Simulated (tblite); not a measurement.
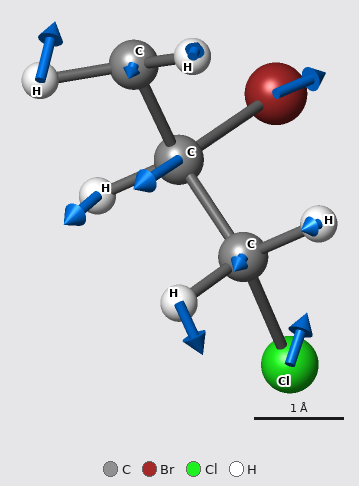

This is a relaxation of C3H5BrCl (multiplicity 2). The starting structure is drawn; blue arrows show the displacements, at their true length. The two geometries are superimposed by the best rigid fit.

Style: ball-and-stick. Shown from a free direction.

Method: tblite 0.8.0, GFN2-xTB geometry optimisation, gas phase. 

What did the optimiser do to the structure, and how much energy did it gain?

Over 93 geometry steps the energy falls by 1.096 eV. A C atom moves most after the best rigid fit: 0.85 Å. By element the largest moves are C 0.85 Å, Br 0.80 Å, H 0.79 Å, Cl 0.65 Å. Near-neighbour distances that change, for instance: Br–C 1.926 → 3.565 Å, Br–C 2.856 → 3.727 Å, Br–C 2.878 → 3.699 Å, Br–Cl 3.196 → 2.983 Å. Bonds break, among them: Br–C (1.93 → 3.56 Å). Bond angles that change, for instance: C–C–H 105.7° → 121.1°, C–C–C 110.3° → 123.3°, C–C–H 109.8° → 121.7°.

Timing: the GFN2-xTB geometry optimisation behind this (10 atoms in its input) took 0.91 s of wall time on one thread of Intel Xeon Platinum 8259CL, with a peak memory of 0.18 GiB. The host was shared with other jobs.
